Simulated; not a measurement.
**The F-CC-F chair monolayer under a gate**

How does the F-CC-F chair monolayer take up charge from its gate?

Program: an electronic-structure code. Level of theory: plane-wave DFT, PBE-D3(BJ), built-in PAW. Results are calculated unless marked as measured.

### 1. The starting structure

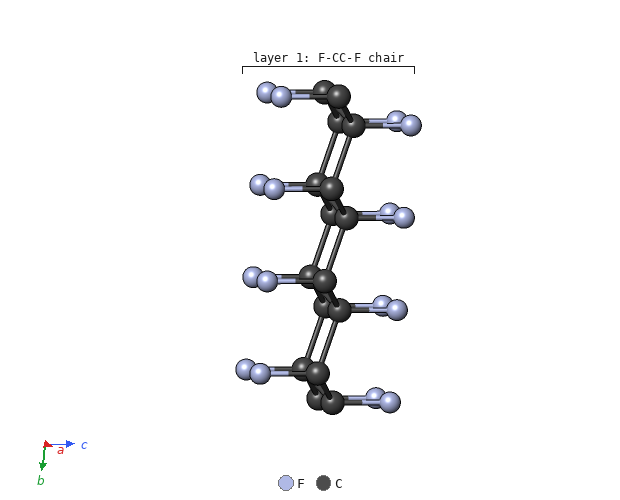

Start, viewed from the side, with the c axis across the page; fluorine light blue, carbon dark grey. 2×4×1 cells are drawn.

The cell holds 4 atoms: 2 F and 2 C. Cell: a = 2.508 Å, b = 2.508 Å, c = 37.367 Å, α = 90.0°, β = 90.0°, γ = 120.0°. Vacuum lies along c.

### 2. Relaxing the slab

The starting cell is a guess, so the in-plane lattice and the atoms are relaxed first, with the slab cut off from its images along the normal.

The input, input.yaml:

```yaml
crystal:
  lattice:
    - [2.508, 0.0, 0.0]
    - [-1.254, 2.1719917127, 0.0]
    - [0.0, 0.0, 37.3666666664]
  atoms:
    - { symbol: F, position: [0.6666666667, 0.3333333333, 0.4576271186] }
    - { symbol: C, position: [0.6666666667, 0.3333333333, 0.493220339] }
    - { symbol: C, position: [0.3333333333, 0.6666666667, 0.506779661] }
    - { symbol: F, position: [0.3333333333, 0.6666666667, 0.5423728814] }
  periodic: [true, true, false]
kpoints:
  mp_grid: { grid: [18, 18, 1] }
hamiltonian:
  xc: pbe
  dispersion: d3bj
scf:
  occupations: { method: fermi_dirac, width: 0.05 }
  convergence: { dr2_threshold: 1.0e-09 }
relax:
  f_tol: 0.004
  max_steps: 90
  cell: {}
output:
  write_potential: true
  write_density: true
  volumetric_format: npy
```

Launch:

```
> dft run input.yaml --threads 4 --pin off --max-ram 8192MiB --backend cpu --events-out ev --progress --plain --runs-dir out
```

Numbers of over 12 decimals in the logs are rounded to 6 here.

Log:

```text
Warning: relax.cell: scf.convergence.dr2_threshold = 1e-9 eV is looser than the 2.30732254333e-10 eV advised for a relaxation that steers and ends on the stress (1e-10 eV for each atom of the cell: 4, times the square of relax.cell.stress_2d_tol = 0.05 N/m over 13.2 Å (the atoms' height at the walk's start and 5 Å past either face), 3.797e-2 GPa, over a crystal's default 0.05). What an SCF threshold leaves in a stress goes as its square root, and in the free energy as the threshold itself, and one threshold admits the most on a small cell: [figures from the program's tests cut] Set scf.convergence.dr2_threshold to 2.30732254333e-10 eV or tighter. [rest of the remark cut]
Engine: dft, x86_64-unknown-linux-gnu
Pseudopotentials: kind: paw
Pseudopotential: F, paw, valence charge 7, recommended cutoff 420 eV (normal), F.paw
Pseudopotential: C, paw, valence charge 4, recommended cutoff 420 eV (normal), C.paw
Functional definition: PBE
  parameter kappa = 0.804
  parameter beta = 0.066725
  exchange = pbe_x(kappa = kappa, mu = beta*pi^2/3)
  correlation = pbe_c(beta = beta)
Crystal: 4 atoms, lattice volume = 203.550 Å³
Basis set: ecut = 420 eV, 3983 PW (Γ), exchange–correlation on 36×36×500 points (8 copies of the dense FFT grid, shifted against one another)
Bands: 15, of which v1, the nominal top of the filled ones, is band 11 counted from 1 (10 counted from 0)
Symmetry: 12 space group operations
Space group: P-3m1 (ITA 164), of the structure as read, at distance tolerance 5.9e-5 Å
k-points: 37 of 324
Non-local potential: F, projectors of the file, l = 0: 2, l = 1: 2, l = 2: 1
Non-local potential: C, projectors of the file, l = 0: 2, l = 1: 2, l = 2: 1
PAW form: soft (Blöchl's): semilocal exchange-correlation on the pseudo side does not see the compensation charge
PAW one-centre angular grid: F, 110 points (default); XC on 64 Gauss nodes
PAW one-centre angular grid: C, 110 points (default); XC on 64 Gauss nodes
Initial density: superposition of atomic densities (neutral atoms: chi_scale 0, normalization atom), corrected by the library's trained network
Initial wavefunctions: pseudopotential atomic-orbital guess
Functional: x = pbe(κ = 0.804, μ = 0.219515), c = pbe(β = 0.066725)
SCF iter   1: F=—  HF=-2116.414216 eV  |F-HF|=—  |Δ(HF+E_count)|=         —  Δρ=3.70e-3  dr2=1.25e-2  ethr=1.77e-3  ⟨swp⟩=11.9  Hψ=5182  notcnv=0
preconditioner: auto → Resta (q_TF=auto, 1.883 Å⁻¹)  ε∞=1.4  [insulator: Δε(μ)=3.285 eV  Ē_g=19.249 eV  σ=0.050 eV  W_gap=1.00  n_scr=22 (ndim 8)  ℏωp=12.2 eV  f_vac=0.836  D(μ)=0.00/eV (n_scr^D=0)  ε∞_Penn≈1.4  vacuum switching on, ρ_ref=2.7e-2 e/Å³]
SCF iter   2: F=—  HF=-2116.412866 eV  |F-HF|=—  |Δ(HF+E_count)|=   1.35e-3  Δρ=1.84e-3  dr2=2.83e-3  ethr=5.68e-5  ⟨swp⟩=4.3  Hψ=1755  notcnv=0  defer=3
SCF iter   3: F=—  HF=-2116.413123 eV  |F-HF|=—  |Δ(HF+E_count)|=   2.57e-4  Δρ=7.13e-4  dr2=5.68e-4  ethr=1.29e-5  ⟨swp⟩=3.2  Hψ=1203  notcnv=0
SCF iter   4: F=—  HF=-2116.413626 eV  |F-HF|=—  |Δ(HF+E_count)|=   5.03e-4  Δρ=6.62e-5  dr2=4.38e-6  ethr=2.58e-6  ⟨swp⟩=5.2  Hψ=1537  notcnv=0
SCF iter   5: F=—  HF=-2116.413587 eV  |F-HF|=—  |Δ(HF+E_count)|=   3.91e-5  Δρ=1.87e-5  dr2=4.29e-7  ethr=1.99e-8  ⟨swp⟩=3.7  Hψ=1731  notcnv=0
SCF iter   6: F=—  HF=-2116.413520 eV  |F-HF|=—  |Δ(HF+E_count)|=   6.74e-5  Δρ=4.76e-6  dr2=2.12e-8  ethr=1.95e-9  ⟨swp⟩=2.7  Hψ=1103  notcnv=0
SCF iter   7: F=-2116.413520 eV  HF=-2116.413520 eV  |F-HF|=3.01e-10  |Δ(HF+E_count)|=   6.97e-8  Δρ=4.00e-7  dr2=1.55e-10  ethr=4.55e-12  ⟨swp⟩=10.2  Hψ=5152  notcnv=0
SCF 1 converged in 7 iterations: F = -2116.413520 eV  dr2 = 1.55e-10
  greatest PAW one-centre occupation: 0.935 electrons in one spin orbital (limit 2), on the F atom at site 3 (counted from 0), in its partial waves of l = 0
relax step   1: F+E_penalty+E_count = -2116.41352003 eV  Δ(F+E_penalty+E_count) = +0.000e0 eV  max|allowed force component| = 1.756e0 eV/Å  Δτ_max = 0.0000 Å  P = +11.178 N/m  Ω = 203.550 Å³  fix = [c, alpha, beta]  reactions: c +0.000 N/m  (7 SCF iters, accepted)
Crystal: 4 atoms, lattice volume = 211.927 Å³
Basis set: ecut = 420 eV, 4247 PW (Γ), exchange–correlation on 36×36×500 points (8 copies of the dense FFT grid, shifted against one another)
Initial density: handed on by an earlier stage of this run
Initial wavefunctions: those handed on with the density
iter 1 solved again at ethr=1.66e-4 eV; its pass at ethr=3.10e-3 eV (dr2=3.66e-2 eV) is discarded
SCF iter   1: F=—  HF=-2116.567645 eV  |F-HF|=—  |Δ(HF+E_count)|=         —  Δρ=5.06e-3  dr2=3.70e-2  ethr=1.66e-4  ⟨swp⟩=3.0  Hψ=4681  notcnv=0  defer=3
preconditioner: auto → Resta (q_TF=auto, 1.870 Å⁻¹)  ε∞=1.4  [insulator: Δε(μ)=3.182 eV  Ē_g=18.772 eV  σ=0.050 eV  W_gap=1.00  n_scr=22 (ndim 8)  ℏωp=12.0 eV  f_vac=0.839  D(μ)=0.00/eV (n_scr^D=0)  ε∞_Penn≈1.4  vacuum switching on, ρ_ref=2.6e-2 e/Å³]
SCF iter   2: F=—  HF=-2116.557209 eV  |F-HF|=—  |Δ(HF+E_count)|=   1.04e-2  Δρ=2.16e-3  dr2=3.75e-3  ethr=1.66e-4  ⟨swp⟩=4.2  Hψ=1250  notcnv=0  defer=3
SCF iter   3: F=—  HF=-2116.557198 eV  |F-HF|=—  |Δ(HF+E_count)|=   1.04e-5  Δρ=9.45e-4  dr2=8.41e-4  ethr=1.70e-5  ⟨swp⟩=2.9  Hψ=1336  notcnv=0
SCF iter   4: F=—  HF=-2116.557100 eV  |F-HF|=—  |Δ(HF+E_count)|=   9.83e-5  Δρ=2.90e-4  dr2=6.77e-5  ethr=3.82e-6  ⟨swp⟩=3.2  Hψ=1187  notcnv=0
SCF iter   5: F=—  HF=-2116.557148 eV  |F-HF|=—  |Δ(HF+E_count)|=   4.79e-5  Δρ=6.15e-5  dr2=2.25e-6  ethr=3.08e-7  ⟨swp⟩=3.2  Hψ=1255  notcnv=0
SCF iter   6: F=—  HF=-2116.557086 eV  |F-HF|=—  |Δ(HF+E_count)|=   6.17e-5  Δρ=7.20e-6  dr2=6.68e-8  ethr=1.02e-8  ⟨swp⟩=3.1  Hψ=1249  notcnv=0
SCF iter   7: F=-2116.557086 eV  HF=-2116.557086 eV  |F-HF|=2.50e-11  |Δ(HF+E_count)|=   4.51e-8  Δρ=7.26e-7  dr2=7.00e-10  ethr=4.55e-12  ⟨swp⟩=10.5  Hψ=5282  notcnv=0
SCF 2 converged in 7 iterations: F = -2116.557086 eV  dr2 = 7.00e-10
  greatest PAW one-centre occupation: 0.934 electrons in one spin orbital (limit 2), on the F atom at site 3 (counted from 0), in its partial waves of l = 0
relax step   2: F+E_penalty+E_count = -2116.55708612 eV  Δ(F+E_penalty+E_count) = -1.436e-1 eV  max|allowed force component| = 8.167e-1 eV/Å  Δτ_max = 0.0160 Å  P = +3.895 N/m  Ω = 211.927 Å³  energy of the carried Pulay correction = -1.066e-2 eV  fix = [c, alpha, beta]  reactions: c +0.000 N/m  (7 SCF iters, accepted)
Crystal: 4 atoms, lattice volume = 216.272 Å³
Basis set: ecut = 420 eV, 4343 PW (Γ), exchange–correlation on 36×36×500 points (8 copies of the dense FFT grid, shifted against one another)
iter 1 solved again at ethr=7.82e-5 eV; its pass at ethr=3.10e-3 eV (dr2=1.72e-2 eV) is discarded
[...]
relax step   4: F+E_penalty+E_count = -2116.58190597 eV  Δ(F+E_penalty+E_count) = +6.113e-4 eV  max|allowed force component| = 2.851e-2 eV/Å  Δτ_max = 0.0027 Å  P = -0.142 N/m  Ω = 217.129 Å³  energy of the carried Pulay correction = -1.706e-2 eV  fix = [c, alpha, beta]  reactions: c -0.000 N/m  (7 SCF iters, accepted)
[...]
relax step   5: F+E_penalty+E_count = -2116.58231315 eV  Δ(F+E_penalty+E_count) = -4.072e-4 eV  max|allowed force component| = 2.496e-2 eV/Å  Δτ_max = 0.0012 Å  P = +0.057 N/m  Ω = 216.839 Å³  energy of the carried Pulay correction = -1.671e-2 eV  fix = [c, alpha, beta]  reactions: c +0.000 N/m  (5 SCF iters, accepted)
[...]
relax step   6: F+E_penalty+E_count = -2116.58223428 eV  Δ(F+E_penalty+E_count) = +7.887e-5 eV  max|allowed force component| = 2.925e-4 eV/Å  Δτ_max = 0.0003 Å  P = +0.001 N/m  Ω = 216.915 Å³  energy of the carried Pulay correction = -1.680e-2 eV  fix = [c, alpha, beta]  reactions: c +0.000 N/m  (5 SCF iters, accepted)
[...]
relax step   7: F+E_penalty+E_count = -2116.60893893 eV  Δ(F+E_penalty+E_count) = -2.670e-2 eV  max|allowed force component| = 6.351e-3 eV/Å  Δτ_max = 0.0000 Å  P = +0.959 N/m  Ω = 216.915 Å³  fix = [c, alpha, beta]  reactions: c +0.000 N/m  stress off target by 9.59e-1 N/m on what of the cell is left free  SCF on the basis re-selected at this cell (its energy is not comparable with the rows above)  (6 SCF iters)
[...]
relax step   8: F+E_penalty+E_count = -2116.60846471 eV  Δ(F+E_penalty+E_count) = +4.742e-4 eV  max|allowed force component| = 9.061e-4 eV/Å  Δτ_max = 0.0001 Å  P = +0.108 N/m  Ω = 218.250 Å³  energy of the carried Pulay correction = -1.658e-3 eV  fix = [c, alpha, beta]  reactions: c +0.000 N/m  (6 SCF iters, accepted)
[...]
relax step   9: F+E_penalty+E_count = -2116.60824960 eV  Δ(F+E_penalty+E_count) = +2.151e-4 eV  max|allowed force component| = 9.219e-4 eV/Å  Δτ_max = 0.0001 Å  P = -0.004 N/m  Ω = 218.430 Å³  energy of the carried Pulay correction = -1.889e-3 eV  fix = [c, alpha, beta]  reactions: c -0.000 N/m  (5 SCF iters, accepted)
iter 1 solved again at ethr=1.97e-7 eV; its pass at ethr=3.10e-3 eV (dr2=4.34e-5 eV) is discarded
SCF iter   1: F=—  HF=-2116.609867 eV  |F-HF|=—  |Δ(HF+E_count)|=         —  Δρ=4.46e-5  dr2=5.44e-7  ethr=1.97e-7  ⟨swp⟩=5.4  Hψ=7344  notcnv=0
preconditioner: auto → Resta (q_TF=auto, 1.861 Å⁻¹)  ε∞=1.4  [insulator: Δε(μ)=3.204 eV  Ē_g=18.343 eV  σ=0.050 eV  W_gap=1.00  n_scr=22 (ndim 8)  ℏωp=11.8 eV  f_vac=0.838  D(μ)=0.00/eV (n_scr^D=0)  ε∞_Penn≈1.4  vacuum switching on, ρ_ref=2.4e-2 e/Å³]
SCF iter   2: F=—  HF=-2116.610077 eV  |F-HF|=—  |Δ(HF+E_count)|=   2.10e-4  Δρ=1.98e-5  dr2=1.40e-7  ethr=2.47e-9  ⟨swp⟩=3.2  Hψ=1273  notcnv=0
SCF iter   3: F=—  HF=-2116.610138 eV  |F-HF|=—  |Δ(HF+E_count)|=   6.11e-5  Δρ=8.35e-6  dr2=4.47e-8  ethr=6.35e-10  ⟨swp⟩=3.3  Hψ=1255  notcnv=0
SCF iter   4: F=—  HF=-2116.610153 eV  |F-HF|=—  |Δ(HF+E_count)|=   1.54e-5  Δρ=1.33e-6  dr2=1.09e-9  ethr=2.03e-10  ⟨swp⟩=3.1  Hψ=1208  notcnv=0
iter 5 met the thresholds in force, and the SCF goes on: an eigenvalue changes by 2.70 meV, over its tolerance of 1.00 meV (output.eigenvalues, Limitations)
SCF iter   5: F=-2116.610155 eV  HF=-2116.610155 eV  |F-HF|=3.89e-8  |Δ(HF+E_count)|=   1.41e-6  Δρ=1.53e-7  dr2=1.04e-11  ethr=4.55e-12  ⟨swp⟩=19.1  Hψ=5273  notcnv=0
SCF iter   6: F=-2116.610155 eV  HF=-2116.610155 eV  |F-HF|=9.82e-11  |Δ(HF+E_count)|=   3.88e-8  Δρ=2.60e-8  dr2=3.23e-13  ethr=1.00e-12  ⟨swp⟩=8.1  Hψ=3452  notcnv=0
SCF 10 converged in 6 iterations: F = -2116.610155 eV  dr2 = 3.23e-13
relax step  10: F+E_penalty+E_count = -2116.61015491 eV  Δ(F+E_penalty+E_count) = -1.905e-3 eV  max|allowed force component| = 1.366e-3 eV/Å  Δτ_max = 0.0000 Å  P = +0.023 N/m  Ω = 218.430 Å³  fix = [c, alpha, beta]  reactions: c +0.000 N/m  stress off target by 2.32e-2 N/m on what of the cell is left free  SCF on the basis re-selected at this cell (its energy is not comparable with the rows above)  (6 SCF iters)
basis re-selected at this cell: Δ(F+E_penalty+E_count) = -1.905e-3 eV, ΔP = +0.027 N/m vs the last step (what re-selecting the basis moved, of the pressure what is left beyond the Pulay correction that the steps carried, after the strain that the cell walked since its last selection, with what the two solves' SCF thresholds leave and, on support functions, any second-order correction that the steps lacked; it is no m [...]
WARN: The output density's exchange-correlation potential varies sharply where the density is thin. Do not read a vacuum level from v_tot or v_xc, or from such a field of the output density. On a cell that repeats whose density bears no net charge and no dipole along the vacuum's axis use v_es (v_loc + v_h of the components); under efield.dipole_correction with no amplitude use v_es + v_field, which holds any externa [...]
SCF converged after 6 iterations
an eigenvalue changed by more than its tolerance at an iteration that met the thresholds in force, so the SCF went on 1 time: the last check found none over its tolerance
Free energy (F): -2116.610155 eV
Harris-Foulkes:  -2116.610155 eV  (|F-HF|=9.82e-11)
Internal energy: -2116.610155 eV  (E = F + TS)
E sigma→0 (E₀):  -2116.610155 eV
Fermi energy:    -6.065521 eV
--- Per-component energies (eV) ---
  E_band       = -382.202064
  E_kinetic    = 591.489068
  E_local      = -59562.118236  (includes V_loc(G=0)·N_el)
  E_nonlocal   = 199.519362
  E_hartree    = 29427.539900
  E_xc         = -254.074561
  E_vxc        = -321.672808  (∫ρ·V_xc dr)
  E_paw        = -598.728885  (= ΣΔE_a)
  E_vpaw       = -144.503380  (= ΣTr[D̂ρ^β])
  E_aug_tail   = 0.004120  (compensation charges beyond the density's cutoff)
  E_ewald      = 28080.055556
  E_disp       = -0.296480  (pairwise vdW)
  E_smearing   = -0.000000  (= −TS)
  E_closure    = 0.000000  (closes the sum)
  Σ components = -2116.610155   (vs F -2116.610155, Δ=0.00e0)
--- Forces (eV/Å), atoms counted from 1 ---
  atom   1  F     -0.00000000    -0.00000000    -0.00046180
  atom   2  C      0.00000000     0.00000000    -0.00136629
  atom   3  C     -0.00000000    -0.00000000     0.00136629
  atom   4  F      0.00000000     0.00000000     0.00046180
  max |Σ_I F_I| component: 6.94e-17 eV/Å
--- 2D stress c σ (N/m, compression-positive) ---
        0.023161       0.000000      -0.000000
       -0.000000       0.023161       0.000000
       -0.000000       0.000000       0.000000
  P = ½ c Tr σ = 0.0232 N/m
--- Band table (eV; the first three rows and the last of 37) ---
  k-point 0: bands = [... 7 lower, -10.7984, -10.7984, -7.6941, -7.6941, -4.4907, -0.2932, -0.2912, -0.2912]
  k-point 1: bands = [... 7 lower, -10.8534, -10.8096, -7.9142, -7.7716, -4.3122, -0.2995, -0.1693, -0.0818]
  k-point 2: bands = [... 7 lower, -11.0119, -10.8442, -8.4536, -7.9705, -3.8979, -0.2454 (-0.2453°), 0.0873, 0.2486]
  k-point 36: bands = [... 7 lower, -12.7347, -11.3634, -11.3634, -10.6951, 1.2578, 1.2578, 3.2844, 4.8211]
  ° read free of the cell's end (the report's vacuum.weakly_bound_levels)
--- Relaxed structure (8 steps of the walk, 8 accepted, 2 SCFs on fresh bases) ---
  F+E_penalty+E_count = -2116.61015491 eV   max|allowed force component| = 1.366e-3 eV/Å   (the final SCF, on the basis selected at the relaxed cell)
  cell:  # Å, volume = 218.4303 Å³
    - [2.598059, 0.0, 0]
    - [-1.299029, 2.249985, 0]
    - [0, 0, 37.3666666664]
  atoms:
    - { symbol: F, position: [0.666667, 0.333333, 0.456711] }
    - { symbol: C, position: [0.666667, 0.333333, 0.493414] }
    - { symbol: C, position: [0.333333, 0.666667, 0.506586] }
    - { symbol: F, position: [0.333333, 0.666667, 0.543289] }
```

The job ended after 47 s (4 threads of Intel Xeon at 2.50GHz (Skylake/Cascade Lake), shared host; peak memory 0.59 GiB; 2.5 min of CPU time).

Step by step:

```
step  energy less that of the first step (eV)  largest force component (eV/Å)  volume (Å³)
   1                                   0.0000                          1.7563       203.55
   2                                  -0.1436                          0.8167       211.93
   3                                  -0.1690                          0.1275       216.27
   4                                  -0.1684                          0.0285       217.13
   5                                  -0.1688                          0.0250       216.84
   6                                  -0.1687                          0.0003       216.91
  7*                                  -0.1954                          0.0064       216.91
   8                                  -0.1949                          0.0009       218.25
   9                                  -0.1947                          0.0009       218.43
 10*                                  -0.1966                          0.0014       218.43
```

Relaxation steps marked * repeat the geometry before them on a plane-wave basis chosen anew for their cell, so energy and pressure can jump there.

Forces are held to the 12 operations that the run works with; a distortion that breaks them can't arise in this run.

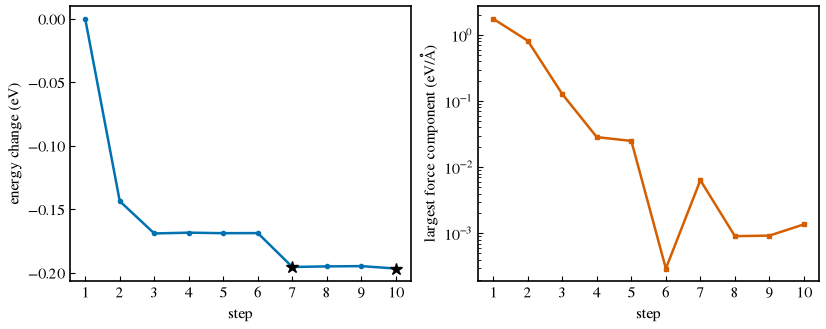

Energy and largest force along the relaxation. Stars mark steps on a basis chosen anew.

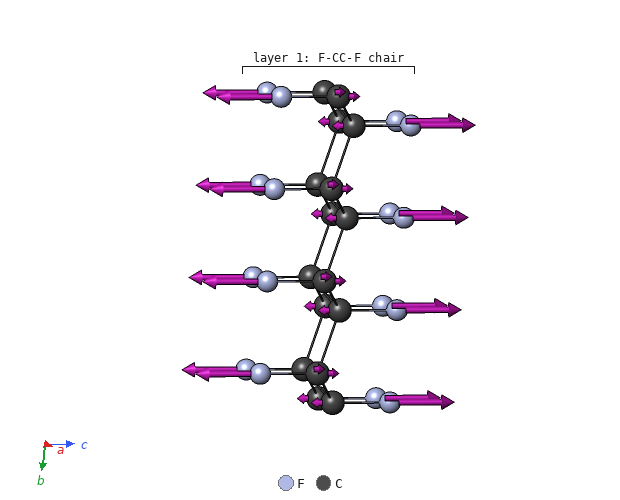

Displacements in the relaxation, exaggerated, measured against the changing cell; the longest in the cell stands for 0.03 Å. 2×4×1 cells are drawn.

```
cell as run  before  after  change
      a (Å)   2.508  2.598  +3.6 %
      b (Å)   2.508  2.598  +3.6 %
```

The atoms that moved most (Å, along periodic axes as changes of fractional coordinates times the final cell, across vacuum about the mean position):

```
atom     dx     dy      dz  length
  F4  0.000  0.000   0.034   0.034
  F1  0.000  0.000  -0.034   0.034
  C3  0.000  0.000  -0.007   0.007
  C2  0.000  0.000   0.007   0.007
```

Final coordinates:

```cif
data_structure
_symmetry_space_group_name_H-M 'P 1'
_symmetry_Int_Tables_number 1
_cell_length_a 2.5981
_cell_length_b 2.5981
_cell_length_c 37.3667
_cell_angle_alpha 90.000
_cell_angle_beta 90.000
_cell_angle_gamma 120.000
_cell_volume 218.43
loop_
_atom_site_label
_atom_site_type_symbol
_atom_site_fract_x
_atom_site_fract_y
_atom_site_fract_z
_atom_site_occupancy
F1 F 0.66667 0.33333 0.45671 1
C2 C 0.66667 0.33333 0.49341 1
C3 C 0.33333 0.66667 0.50659 1
F4 F 0.33333 0.66667 0.54329 1
```

This step gave:

```
gap on the k-mesh : 3.203 eV
```

The lattice constant a goes from 2.508 to 2.598 Å.

(Part 1 of 4 ends here.)

[Logs are printed without paths, hosts, clocks, repeated set-up lines and the standing remarks that a program may print on its own settings, such as how far it seeks lower states.]

[Hosts, paths, dates, database ids (printed as entryN), source tags and the programs' standing remarks are cut or masked in the printed files.]

[Maps of the electrostatic potential energy from the program leave out the sawtooth potential of an applied field or a dipole correction, so their vacuum need not be flat; planar profiles and work functions include it.]
